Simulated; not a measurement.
CH₆ClGa: nudged elastic band

System: CH₆ClGa.
Method: RKS PBE0-D4/def2-SVP.

It belongs to a series of runs on one base structure; here: band between the two ends.

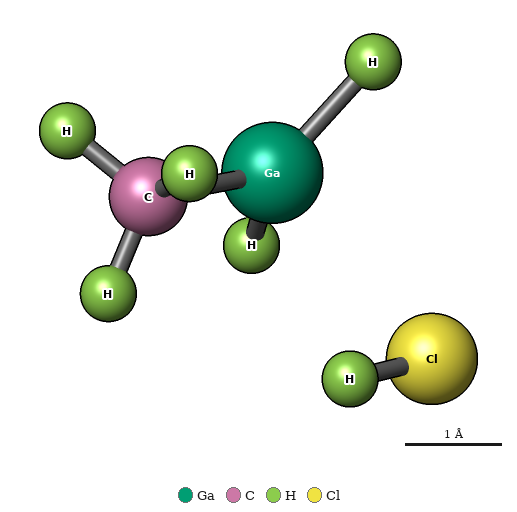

*The starting structure (ball-and-stick view, seen at a tilt). Sticks mark near contacts.*

Input file:
```yaml
crystal:
  periodic: [false, false, false]
  atoms:
    - { symbol: Ga, position_ang: [0.002029, 0.029639, 0.249212] }
    - { symbol: C, position_ang: [0.035607, 0.293853, 2.212119] }
    - { symbol: H, position_ang: [-0.908641, -0.005479, 2.694166] }
    - { symbol: H, position_ang: [0.87326, -0.235342, 2.69343] }
    - { symbol: H, position_ang: [0.17391, 1.367388, 2.426491] }
    - { symbol: H, position_ang: [1.359301, -0.089493, -0.541156] }
    - { symbol: H, position_ang: [-1.3465, 0.236539, -0.538286] }
    - { symbol: Cl, position_ang: [-0.331099, -2.729324, 0.604749] }
    - { symbol: H, position_ang: [-0.362067, -2.569683, 1.883574] }
basis:
  gaussian: { orbitals: def2-SVP }
hamiltonian:
  xc: pbe0
  dispersion: d4
neb:
  order_check: false
  images: 5
  f_tol: 0.05
  max_iterations: 60
  final_atoms:
    - { symbol: Ga, position_ang: [-0.0756791, -0.5891379, -0.37478292] }
    - { symbol: C, position_ang: [-0.02086193, -0.09967625, 2.64509842] }
    - { symbol: H, position_ang: [-0.9071111, 0.11787328, 3.2547372] }
    - { symbol: H, position_ang: [0.87667368, -0.13431489, 3.27574628] }
    - { symbol: H, position_ang: [0.10265453, 0.70789178, 1.9067121] }
    - { symbol: H, position_ang: [1.4022595, -0.10485982, -0.48339129] }
    - { symbol: H, position_ang: [-1.40396521, 0.21977161, -0.48494705] }
    - { symbol: Cl, position_ang: [-0.32476747, -2.73676455, -0.22196346] }
    - { symbol: H, position_ang: [-0.15340292, -1.08268525, 2.16708971] }
  initial_path:
    images:
      - { positions_ang: [[0.002029, 0.029639, 0.249212], [0.035607, 0.293853, 2.212119], [-0.908641, -0.005479, 2.694166], [0.87326, -0.235342, 2.69343], [0.17391, 1.367388, 2.426491], [1.359301, -0.089493, -0.541156], [-1.3465, 0.236539, -0.538286], [-0.331099, -2.729324, 0.604749], [-0.362067, -2.569683, 1.883574]] }
      - { positions_ang: [[0.00119057, 0.01272563, 0.1639685], [0.02478268, 0.20133265, 2.24913888], [-0.93810511, -0.09804402, 2.69613989], [0.838392, -0.38744203, 2.69691998], [0.19577549, 1.25876864, 2.50996193], [1.35882831, -0.07259344, -0.62525315], [-1.35143165, 0.14815798, -0.62198581], [-0.33187646, -2.61791747, 0.68086841], [-0.30175582, -2.14688993, 1.93454038]] }
      - { positions_ang: [[0.00035214, -0.00418774, 0.07872501], [0.01395836, 0.1088123, 2.28615875], [-0.96756921, -0.19060904, 2.69811377], [0.803524, -0.53954207, 2.70040997], [0.21764098, 1.15014929, 2.59343285], [1.35835561, -0.05569389, -0.7093503], [-1.3563633, 0.05977695, -0.70568562], [-0.33265392, -2.50651094, 0.75698782], [-0.24144465, -1.72409686, 1.98550676]] }
      - { positions_ang: [[-0.00048629, -0.02110111, -0.00651849], [0.00313403, 0.01629194, 2.32317863], [-0.99703332, -0.28317406, 2.70008766], [0.768656, -0.6916421, 2.70389995], [0.23950646, 1.04152993, 2.67690378], [1.35788292, -0.03879433, -0.79344745], [-1.36129495, -0.02860407, -0.78938544], [-0.33343137, -2.39510442, 0.83310723], [-0.18113347, -1.30130379, 2.03647313]] }
      - { positions_ang: [[-0.02555056, -0.21044671, -0.1292733], [-0.00486462, -0.02236412, 2.43048523], [-0.96705925, -0.14949162, 2.88497084], [0.80466189, -0.50586636, 2.89451539], [0.19388915, 0.93031721, 2.42017322], [1.37267511, -0.06081616, -0.6900954], [-1.37551837, 0.05418782, -0.68790597], [-0.33054341, -2.50899113, 0.481417], [-0.17188995, -1.22843094, 2.08001199]] }
      - { positions_ang: [[-0.05061483, -0.3997923, -0.25202811], [-0.01286327, -0.06102018, 2.53779183], [-0.93708517, -0.01580917, 3.06985402], [0.84066779, -0.32009062, 3.08513084], [0.14827184, 0.81910449, 2.16344266], [1.3874673, -0.08283799, -0.58674335], [-1.38974179, 0.13697972, -0.58642651], [-0.32765544, -2.62287784, 0.12972677], [-0.16264644, -1.1555581, 2.12355085]] }
      - { positions_ang: [[-0.0756791, -0.5891379, -0.37478292], [-0.02086193, -0.09967625, 2.64509842], [-0.9071111, 0.11787328, 3.2547372], [0.87667368, -0.13431489, 3.27574628], [0.10265453, 0.70789178, 1.9067121], [1.4022595, -0.10485982, -0.48339129], [-1.40396521, 0.21977161, -0.48494705], [-0.32476747, -2.73676455, -0.22196346], [-0.15340292, -1.08268525, 2.16708971]] }
```

Run as:
```bash
dft run input.yaml --threads 2 --pin off --max-ram 3072MiB --backend cpu --events-out ev --progress --plain --runs-dir out
```

The program's output:
```
Engine: dft, aarch64-unknown-linux-gnu
Functional definition: PBE0
  parameter a = 0.25
  parameter kappa = 0.804
  parameter beta = 0.06672455060314922
  exchange = (1 - a)*pbe_x(kappa = kappa, mu = beta*pi^2/3) + a*exact_x
  correlation = pbe_c(beta = beta)
1002 factors; integrals over basis functions are off by at most 5.4e-4 eV
mean field evaluation 1: about -66006.4113 eV, gradient 4.6e1 eV
mean field evaluation 2: about -66003.9491 eV, gradient 5.4e1 eV
mean field evaluation 4: about -66011.3400 eV, gradient 1.1e0 eV
mean field evaluation 8: about -66011.3528 eV, gradient 1.8e-2 eV
mean field -66011.35278294 eV, -2425.8724706711 hartree, gradient 5.5e-5 eV, S^2 0.000000; 0 other end points of the search recorded, 0 dependent functions left out
the calculation of the forces begins
reference -66011.35281106 eV, -2425.8724717043 hartree; 30, 30 occupied and 64, 64 virtual orbitals, 1002 factors
1002 factors; integrals over basis functions are off by at most 1.2e-3 eV
mean field evaluation 16: about -66012.7546 eV, gradient 3.3e0 eV
mean field -66012.77514155 eV, -2425.9247413860 hartree, gradient 4.8e-5 eV, S^2 0.000000; 0 other end points of the search recorded, 0 dependent functions left out
[... from here on the field's lines of each further geometry are left out, up to the last ...]
NEB iter   1: max|band force component| = 7.591e0 eV/Å  barrier→ = 1.5294 eV  barrier← = 2.9407 eV  Δτ_max = 0.2000 Å  (174 SCF iters)
NEB iter   2: max|band force component| = 2.459e0 eV/Å  barrier→ = 0.7981 eV  barrier← = 2.2093 eV  Δτ_max = 0.2000 Å  (138 SCF iters)
NEB iter   3: max|band force component| = 1.512e0 eV/Å  barrier→ = 0.3674 eV  barrier← = 1.7787 eV  Δτ_max = 0.1312 Å  (133 SCF iters)
NEB iter   4: max|band force component| = 9.304e-1 eV/Å  barrier→ = 0.2199 eV  barrier← = 1.6312 eV  Δτ_max = 0.0461 Å  (129 SCF iters)
NEB iter   5: max|band force component| = 3.743e-1 eV/Å  barrier→ = 0.1826 eV  barrier← = 1.5939 eV  CI = image 2  Δτ_max = 0.2000 Å  (127 SCF iters)
NEB iter   6: max|band force component| = 1.125e0 eV/Å  barrier→ = 0.2942 eV  barrier← = 1.7055 eV  CI = image 2  Δτ_max = 0.1007 Å  (129 SCF iters)
NEB iter   7: max|band force component| = 7.607e-1 eV/Å  barrier→ = 0.3169 eV  barrier← = 1.7282 eV  CI = image 2  Δτ_max = 0.0647 Å  (131 SCF iters)
NEB iter   8: max|band force component| = 1.909e-1 eV/Å  barrier→ = 0.3302 eV  barrier← = 1.7415 eV  CI = image 2  Δτ_max = 0.0422 Å  (124 SCF iters)
NEB iter   9: max|band force component| = 7.255e-2 eV/Å  barrier→ = 0.3216 eV  barrier← = 1.7329 eV  CI = image 2  Δτ_max = 0.0162 Å  (123 SCF iters)
NEB iter  10: max|band force component| = 7.600e-2 eV/Å  barrier→ = 0.3215 eV  barrier← = 1.7328 eV  CI = image 2  Δτ_max = 0.0035 Å  (116 SCF iters)
the calculation of the forces begins
reference -66012.74947673 eV, -2425.9237982212 hartree; 30, 30 occupied and 64, 64 virtual orbitals, 1002 factors
1002 factors; integrals over basis functions are off by at most 9.1e-4 eV
mean field -66011.02343346 eV, -2425.8603673011 hartree, gradient 1.6e-5 eV, S^2 0.000000; 1 other end points of the search recorded, 0 dependent functions left out
the calculation of the forces begins
reference -66011.02346175 eV, -2425.8603683405 hartree; 30, 30 occupied and 64, 64 virtual orbitals, 1002 factors
NEB iter  11: max|band force component| = 2.202e-2 eV/Å  barrier→ = 0.3214 eV  barrier← = 1.7327 eV  CI = image 2  Δτ_max = 0.0000 Å  (225 SCF iters)
```

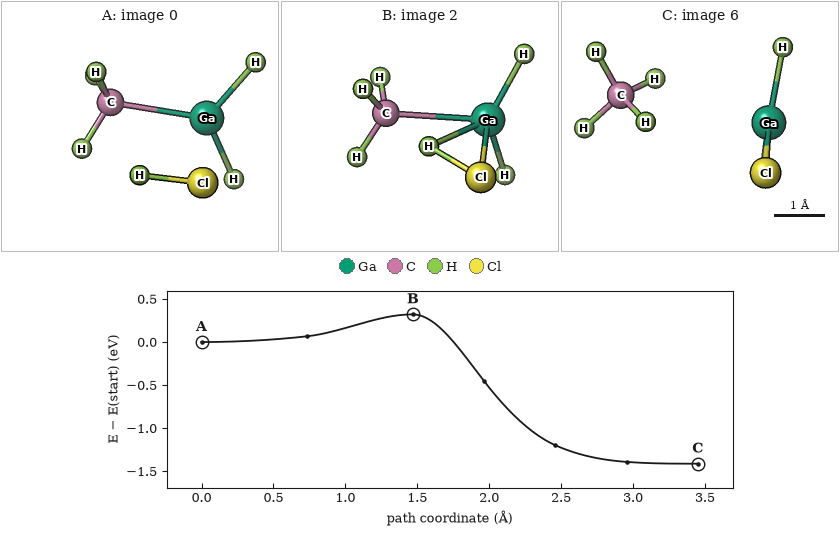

*Images of the last band (counted from 0; ball-and-stick, seen at an oblique angle) above the energy along the path; the line is a cubic interpolation that uses the forces.*

The highest image is number 2, 0.321 eV above the start and 1.733 eV above the end (the climbing image); the end lies 1.411 eV below the start. The path is 3.45 Å long. The band converged in 11 iterations.

```
Total energy: -66011.17308008 eV, -2425.8658667128 hartree
Atom 0 at    -0.049981    -0.191052     0.152950 Å, force    -0.004952    -0.008510     0.010037 eV/Å
Atom 1 at    -0.031833    -0.027960     2.243626 Å, force    -0.003936     0.001982    -0.003976 eV/Å
Atom 2 at    -1.016163    -0.036863     2.732709 Å, force     0.001333     0.001167     0.002224 eV/Å
Atom 3 at     0.712042    -0.512610     2.897234 Å, force    -0.001487     0.000880     0.001694 eV/Å
Atom 4 at     0.298469     1.027217     2.193360 Å, force     0.002810    -0.002619    -0.002355 eV/Å
Atom 5 at     1.373307    -0.061267    -0.467490 Å, force     0.005149     0.001853    -0.001663 eV/Å
Atom 6 at    -1.438986     0.198401    -0.435157 Å, force    -0.001503     0.001285    -0.000576 eV/Å
Atom 7 at    -0.241049    -2.644110     0.752286 Å, force     0.000582    -0.002336    -0.006289 eV/Å
Atom 8 at    -0.110007    -1.453658     1.614780 Å, force     0.002005     0.006299     0.000905 eV/Å
Dipole moment:     0.040575     0.314220     0.270773 e Å
this run last wrote the band of iteration 11 to [file]
```

The last band as extended XYZ (Å, eV, eV/Å):
```
9
Properties=species:S:1:pos:R:3:forces:R:3 image=0 energy=-66011.49449
Ga    0.0020    0.0296    0.2492   -0.0011  -0.0007   0.0122
C     0.0356    0.2939    2.2121    0.0001   0.0055  -0.0028
H    -0.9086   -0.0055    2.6942   -0.0025  -0.0023  -0.0040
H     0.8733   -0.2353    2.6934    0.0023  -0.0023  -0.0036
H     0.1739    1.3674    2.4265    0.0000  -0.0005  -0.0016
H     1.3593   -0.0895   -0.5412   -0.0021  -0.0012   0.0000
H    -1.3465    0.2365   -0.5383    0.0024   0.0001   0.0001
Cl   -0.3311   -2.7293    0.6047    0.0010   0.0001  -0.0173
H    -0.3621   -2.5697    1.8836   -0.0001   0.0013   0.0170
9
Properties=species:S:1:pos:R:3:forces:R:3 image=1 energy=-66011.42705
Ga   -0.0293   -0.0236    0.2191    0.0053   0.0489   0.0187
C    -0.0088    0.1642    2.2049    0.0048   0.0521  -0.0112
H    -0.9947    0.0103    2.6722    0.0057   0.0107  -0.0153
H     0.7407   -0.4551    2.7298    0.0089   0.0156  -0.0474
H     0.2835    1.2069    2.4125   -0.0069   0.0510   0.0632
H     1.3486   -0.0833   -0.5333   -0.0084  -0.0006  -0.0178
H    -1.3897    0.2127   -0.5294    0.0122   0.0019  -0.0254
Cl   -0.2963   -2.7407    0.7280   -0.0100  -0.0273  -0.0096
H    -0.1583   -1.9932    1.7806   -0.0117  -0.1524   0.0450
9
Properties=species:S:1:pos:R:3:forces:R:3 image=2 energy=-66011.17305
Ga   -0.0500   -0.1911    0.1530   -0.0050  -0.0085   0.0100
C    -0.0318   -0.0280    2.2436   -0.0039   0.0020  -0.0040
H    -1.0162   -0.0369    2.7327    0.0013   0.0012   0.0022
H     0.7120   -0.5126    2.8972   -0.0015   0.0009   0.0017
H     0.2985    1.0272    2.1934    0.0028  -0.0026  -0.0024
H     1.3733   -0.0613   -0.4675    0.0051   0.0019  -0.0017
H    -1.4390    0.1984   -0.4352   -0.0015   0.0013  -0.0006
Cl   -0.2410   -2.6441    0.7523    0.0006  -0.0023  -0.0063
H    -0.1100   -1.4537    1.6148    0.0020   0.0063   0.0009
9
Properties=species:S:1:pos:R:3:forces:R:3 image=3 energy=-66011.94934
Ga   -0.0633   -0.3579    0.0326   -0.0605  -0.8564  -0.5820
C    -0.0411   -0.1189    2.3272   -0.0285  -0.3918   0.3531
H    -1.0299   -0.0655    2.7906   -0.0421  -0.0022   0.2621
H     0.7242   -0.5026    3.0068    0.0620   0.1119   0.5280
H     0.2788    0.9187    2.0931   -0.0297  -0.4771  -0.5597
H     1.3782   -0.0130   -0.4375    0.0341   0.0649   0.1136
H    -1.4433    0.2186   -0.3973   -0.0035   0.0530   0.1487
Cl   -0.2232   -2.6393    0.5529   -0.0120  -0.0080  -0.8147
H    -0.0845   -1.1420    1.7159    0.0802   1.5058   0.5508
9
Properties=species:S:1:pos:R:3:forces:R:3 image=4 energy=-66012.69209
Ga   -0.0846   -0.5049   -0.1369   -0.0161  -0.2429  -0.2721
C    -0.0234   -0.1174    2.4558    0.0144   0.0050   0.2037
H    -1.0120   -0.0178    2.9144    0.0046   0.0848   0.1799
H     0.7477   -0.4154    3.1733    0.0153   0.1536   0.2753
H     0.2770    0.8384    2.0008   -0.0168  -0.1210  -0.1510
H     1.3632   -0.0137   -0.4395   -0.0021  -0.0082   0.0155
H    -1.4487    0.2176   -0.3580    0.0144  -0.0172   0.0392
Cl   -0.2434   -2.6746    0.2657   -0.0149  -0.0604  -0.4412
H    -0.0800   -1.0141    1.8087    0.0013   0.2063   0.1507
9
Properties=species:S:1:pos:R:3:forces:R:3 image=5 energy=-66012.88518
Ga   -0.0981   -0.5675   -0.2731   -0.0013  -0.0182  -0.0406
C    -0.0096   -0.1035    2.5632    0.0005   0.0033   0.0328
H    -0.9842    0.0838    3.0294    0.0047   0.0292   0.0330
H     0.7640   -0.2718    3.3226    0.0023   0.0443   0.0447
H     0.2799    0.7679    1.9570   -0.0031  -0.0203  -0.0129
H     1.3554   -0.0475   -0.4867    0.0003  -0.0076  -0.0105
H    -1.4528    0.1987   -0.3563    0.0014  -0.0086  -0.0028
Cl   -0.2748   -2.7252   -0.0516   -0.0028  -0.0151  -0.0933
H    -0.0839   -1.0368    1.9798   -0.0020  -0.0068   0.0496
9
Properties=species:S:1:pos:R:3:forces:R:3 image=6 energy=-66012.90575
Ga   -0.0757   -0.5891   -0.3748    0.0003   0.0100  -0.0045
C    -0.0209   -0.0997    2.6451    0.0018   0.0245  -0.0040
H    -0.9071    0.1179    3.2547   -0.0026  -0.0069  -0.0061
H     0.8767   -0.1343    3.2757    0.0007  -0.0064  -0.0057
H     0.1027    0.7079    1.9067    0.0006   0.0022   0.0073
H     1.4023   -0.1049   -0.4834   -0.0094  -0.0037   0.0013
H    -1.4040    0.2198   -0.4849    0.0097  -0.0053   0.0035
Cl   -0.3248   -2.7368   -0.2220   -0.0001  -0.0014   0.0010
H    -0.1534   -1.0827    2.1671   -0.0011  -0.0130   0.0072
```

Results in brief:

| quantity | value |
| --- | --- |
| outcome | converged |
| highest image above the start | 0.321 eV |
| highest image above the end | 1.733 eV |
| hardware | 2 threads of Arm Neoverse N1, 54 GiB of memory available, shared host |
| wall time | 4.1 min (CPU time 7.2 min) |
| peak memory | 0.21 GiB |

Whether the highest image is a saddle point, and of what order, was not checked.
